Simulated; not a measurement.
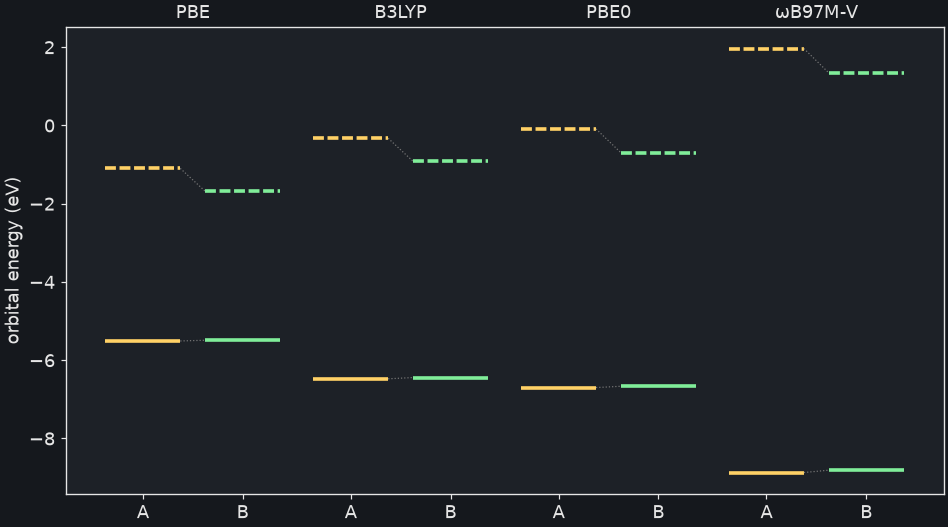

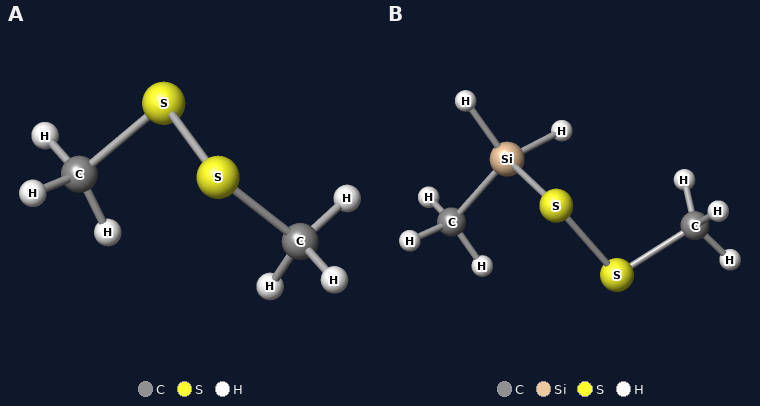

One change: A, C₂H₆S₂ (SMILES CSSC), becomes B, C₂H₈S₂Si (SMILES C[SiH2]SSC). CH₃ on S is replaced by CH₅Si (bound through Si). HOMO (solid) and LUMO (dashed) computed in def2-TZVPP at PBE0-D4/def2-TZVP geometries, both minima by their frequencies, gas phase. Empty levels above zero depend strongly on the basis.

> What does the change do to HOMO and LUMO?

PBE: the HOMO rises by 0.02 eV, the LUMO falls by 0.59 eV, and the separation goes from 4.41 to 3.81 eV. B3LYP: the HOMO rises by 0.03 eV, the LUMO falls by 0.59 eV, and the separation goes from 6.15 to 5.53 eV. PBE0: the HOMO rises by 0.03 eV, the LUMO falls by 0.61 eV, and the separation goes from 6.61 to 5.97 eV. ωB97M-V: the HOMO rises by 0.06 eV, the LUMO falls by 0.62 eV, and the separation goes from 10.84 to 10.15 eV.

> Do the functionals agree on the effect?

They agree on the direction for both levels; the HOMO shift lies between 0.02 and 0.06 eV and the LUMO shift between −0.62 and −0.59 eV, while the separations themselves differ by up to 6.4 eV between functionals.

Note: one conformer of each flexible molecule.
